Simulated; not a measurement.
# What a change does: single-point calculation on SiH$_{2}$SF$_{2}$

System: SiH$_{2}$SF$_{2}$, SMILES F[SiH](F)S.
Method of run 1: RKS wB97M-V/def2-SVP.

The geometry comes from this level: PBE0-D4/def2-TZVP. Text and figures count atoms from 1; the logs count them from 0 in places.

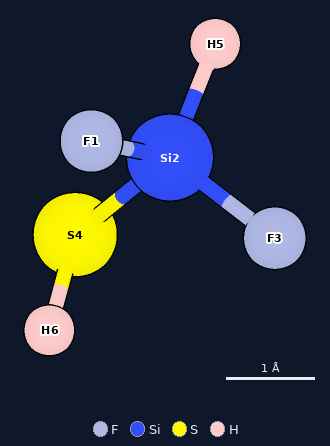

Fig. 1: The structure (ball-and-stick view, seen at a tilt; atoms are numbered from 1 in the order of the input).

## Input file, run 1
```yaml
crystal:
  periodic: [false, false, false]
  atoms:
    - {symbol: F, position_ang: [-0.390051, -1.503726, 0.703559]}
    - {symbol: Si, position_ang: [0.413255, -0.308885, 0.041078]}
    - {symbol: F, position_ang: [0.491451, -0.663225, -1.501697]}
    - {symbol: S, position_ang: [-0.555129, 1.532572, 0.355803]}
    - {symbol: H, position_ang: [1.769118, -0.249420, 0.605762]}
    - {symbol: H, position_ang: [-1.686542, 1.128682, -0.250704]}
basis:
  gaussian: {orbitals: def2-SVP}
hamiltonian: {xc: {name: wB97M-V}}
output: {orbitals: {seedname: orbitals}}
```

Hardware: 2 CPU threads, shared host.

## Output (run 1)
```
Functional definition: wB97M-V
  parameter omega = 0.3/bohr
  parameter cx = 0.15
  parameter cx01 = 1.007
  parameter cx10 = 0.259
  parameter css00 = 0.443
  parameter css04 = -1.437
  parameter css10 = -4.535
  parameter css20 = -3.390
  parameter css43 = 4.278
  parameter cos00 = 1.000
  parameter cos10 = 1.358
  parameter cos20 = 2.924
  parameter cos21 = -8.812
  parameter cos60 = -1.390
  parameter cos61 = 9.142
  parameter b = 6.0
  parameter c = 0.01
  gx(w, u) = 1 - cx + cx01*u + cx10*w
  gss(w, u) = css00 + css04*u^4 + css10*w + css20*w^2 + css43*w^4*u^3
  gos(w, u) = cos00 + cos10*w + (cos20 + cos21*u)*w^2 + (cos60 + cos61*u)*w^6
  exchange = spin_sum(e_x_unif_sr(omega)*gx(b97_w, b97_u_x)) + cx*exact_x_sr(omega) + exact_x_lr(omega)
  correlation = spin_sum(e_c_pw_mod_same_spin*gss(b97_w, b97_u_same))
      + integral(e_c_pw_mod_opposite_spin*gos(b97_w_opposite, b97_u_opposite)) + vv10(b, c)
685 factors; integrals over basis functions are off by at most 1.1e-3 eV
208 factors; integrals over basis functions are off by at most 8.3e-6 eV
mean field evaluation 1: about -24168.0792 eV, gradient 3.8e1 eV
mean field evaluation 2: about -24168.2307 eV, gradient 4.1e1 eV
mean field evaluation 4: about -24170.6054 eV, gradient 7.2e-1 eV
mean field evaluation 8: about -24170.6275 eV, gradient 2.3e-2 eV
mean field evaluation 16: about -24170.6275 eV, gradient 5.7e-5 eV
mean field -24170.62746555 eV, -888.2541759191 hartree, gradient 5.7e-5 eV, S^2 0.000000; 0 other end points of the search recorded, 0 dependent functions left out
reference -24170.62749704 eV, -888.2541770764 hartree; 25, 25 occupied and 49, 49 virtual orbitals, 685 factors
Total energy: -24170.62749704 eV, -888.2541770764 hartree
```

For run 2 the input was changed thus:
```diff
-  gaussian: {orbitals: def2-SVP}
+  gaussian: {orbitals: "def2-QZVPP.json"}
```

Predict how the results change.

The total energy of run 2 is 341.4 kcal/mol lower, which measures the change of settings and not a stability. The HOMO goes from −10.35 to −10.54 eV. The LUMO goes from 2.48 to 1.41 eV. The basis functions go from 74 to 314.

## Output (run 2)
```
Functional definition: wB97M-V
  parameter omega = 0.3/bohr
  parameter cx = 0.15
  parameter cx01 = 1.007
  parameter cx10 = 0.259
  parameter css00 = 0.443
  parameter css04 = -1.437
  parameter css10 = -4.535
  parameter css20 = -3.390
  parameter css43 = 4.278
  parameter cos00 = 1.000
  parameter cos10 = 1.358
  parameter cos20 = 2.924
  parameter cos21 = -8.812
  parameter cos60 = -1.390
  parameter cos61 = 9.142
  parameter b = 6.0
  parameter c = 0.01
  gx(w, u) = 1 - cx + cx01*u + cx10*w
  gss(w, u) = css00 + css04*u^4 + css10*w + css20*w^2 + css43*w^4*u^3
  gos(w, u) = cos00 + cos10*w + (cos20 + cos21*u)*w^2 + (cos60 + cos61*u)*w^6
  exchange = spin_sum(e_x_unif_sr(omega)*gx(b97_w, b97_u_x)) + cx*exact_x_sr(omega) + exact_x_lr(omega)
  correlation = spin_sum(e_c_pw_mod_same_spin*gss(b97_w, b97_u_same))
      + integral(e_c_pw_mod_opposite_spin*gos(b97_w_opposite, b97_u_opposite)) + vv10(b, c)
1203 factors; their error is unknown
224 factors; integrals over basis functions are off by at most 2.0e-5 eV
mean field evaluation 1: about -24182.7078 eV, gradient 4.3e1 eV
mean field evaluation 2: about -24182.4709 eV, gradient 5.0e1 eV
mean field evaluation 4: about -24185.4202 eV, gradient 1.1e0 eV
mean field evaluation 8: about -24185.4324 eV, gradient 1.2e-1 eV
mean field evaluation 16: about -24185.4324 eV, gradient 1.6e-5 eV
mean field -24185.43240766 eV, -888.7982475066 hartree, gradient 1.6e-5 eV, S^2 0.000000; 0 other end points of the search recorded, 0 dependent functions left out
reference -24185.43245578 eV, -888.7982492749 hartree; 25, 25 occupied and 289, 289 virtual orbitals, 1203 factors
Total energy: -24185.43245578 eV, -888.7982492749 hartree
```

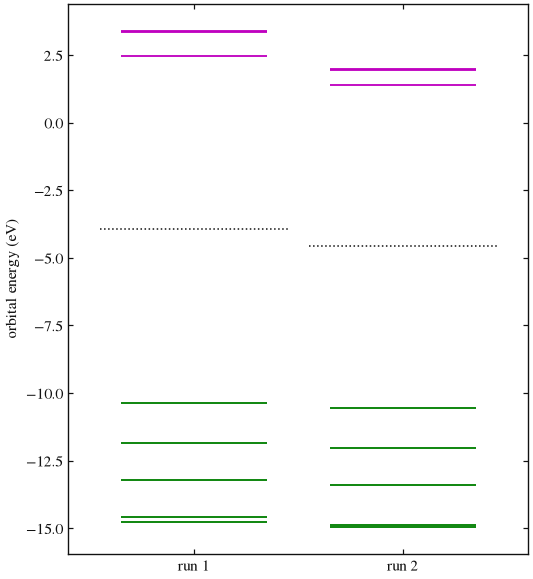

Fig. 2: The five highest filled and three lowest empty orbital energies of the two runs; the dotted lines part filled from empty levels. The HOMO–LUMO gap is 12.84 eV in run 1 and 11.95 eV in run 2.

## The two runs side by side

| quantity | run 1 | run 2 |
| --- | --- | --- |
| outcome | converged | converged |
| total energy (hartree) | −888.254177 | −888.798249 |
| HOMO (eV) | −10.35 | −10.54 |
| LUMO (eV) | 2.48 | 1.41 |
| basis functions | 74 | 314 |
| wall time (shared host) | 4.7 s | 16 s |
